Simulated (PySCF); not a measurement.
**C6H7N2 (SMILES c1c[n-]c(C2CC2)n1) (charge −1): density, localisation and related maps**

Input file:

```
{"job": {"kind": "nmr", "xc": "PBE0", "basis": "pcSseg-1"}, "charge": -1, "multiplicity": 1}
C      2.382288     0.229433     0.268986
C      2.529804    -0.505782    -0.883415
N      1.304259    -0.756413    -1.412625
C      0.472956    -0.158076    -0.546918
C     -0.987563    -0.186046    -0.745816
C     -1.914413    -0.447595     0.411672
C     -1.849504     0.917307    -0.202003
N      1.061962     0.455182     0.489667
H      3.139403     0.608315     0.944012
H      3.433483    -0.866056    -1.358690
H     -1.270365    -0.611955    -1.703685
H     -2.803604    -1.046169     0.250786
H     -1.462947    -0.576358     1.383569
H     -2.694047     1.265117    -0.785363
H     -1.346124     1.687085     0.362254
```

Command:

```sh
OMP_NUM_THREADS=1 python probes_run.py task.json out
```

Geometry: GFN2-xTB.

Computed with PySCF, PBE0/pcSseg-1, SCF density, gas phase, non-relativistic.

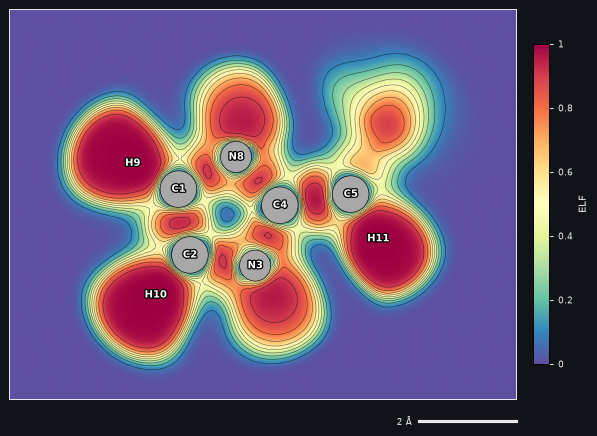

Figure 1. Electron localisation function on the plane of atoms N8, C1 and H9. Grey discs cover the atomic cores.

Question: Interpret the plot.

Answer:
- The plane passes through C, N and H nuclei.
- C–N (1.34 Å): the ELF peaks at about 0.90 between the atoms, as expected for localised, covalent bonding.
- C–C (1.37 Å): the ELF peaks at about 0.95 between the atoms: a covalent bond.
- C–H (1.08 Å): the ELF climbs to about 1 towards the hydrogen, as it does in any bond to H (an ordinary covalent bond to hydrogen).
- C–C (1.47 Å): the ELF peaks at about 0.95 between the atoms: localised, covalent bonding.
- The ELF also peaks beside N3 and N8, away from the bonds: lone-pair regions.

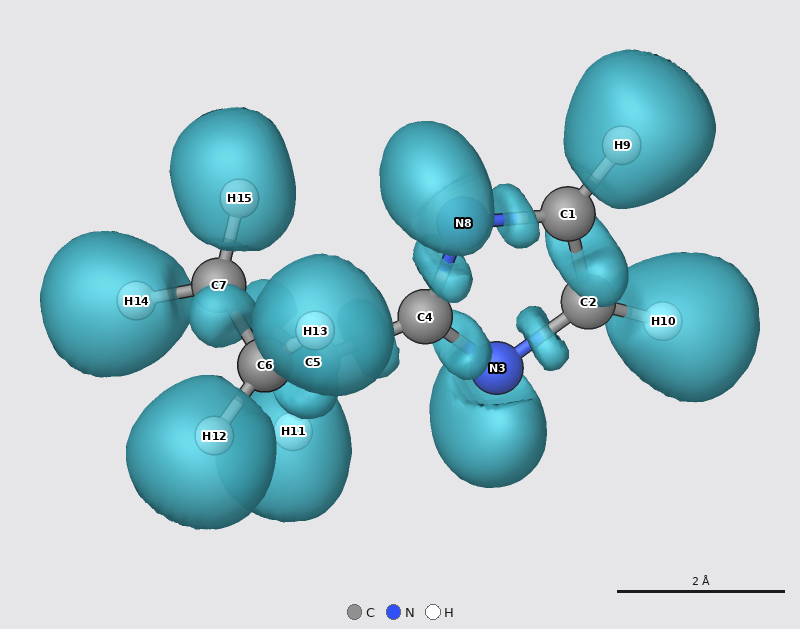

Figure 2. Isosurface of the electron localisation function at 0.8 (cyan), seen at a tilt. Core shells and regions of very low density are left out.

Question: Describe the localisation domains.

Answer: The surface consists of five regions between bonded C–C atoms (shared pairs), four regions between bonded C–N atoms (shared pairs), seven regions around hydrogen nuclei and two lobes on N, pointing away from the bonds (lone pairs).

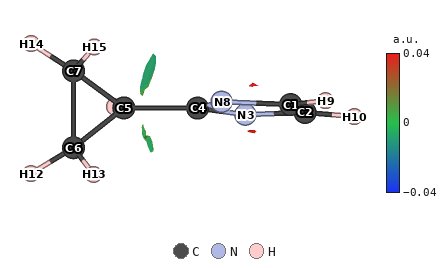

Figure 3. Non-covalent interaction (NCI) plot: the surface where the reduced density gradient is 0.5, for densities under 0.05 a.u., coloured by sign(λ₂)ρ; seen from one side.

Question: What holds or crowds the atoms apart from the covalent bonds?

Answer:
- Between H13 and C6 on one side and N8 and C4 on the other: a weak contact (green)
- Near H15, N8 and C7: mostly steric crowding (olive to red)

The PBE0/pcSseg-1 NMR shielding run behind this (15 atoms in its input) took 23 s on one thread of Arm Neoverse V2, with a peak memory of 0.77 GiB. The host was shared, so the time is rough.
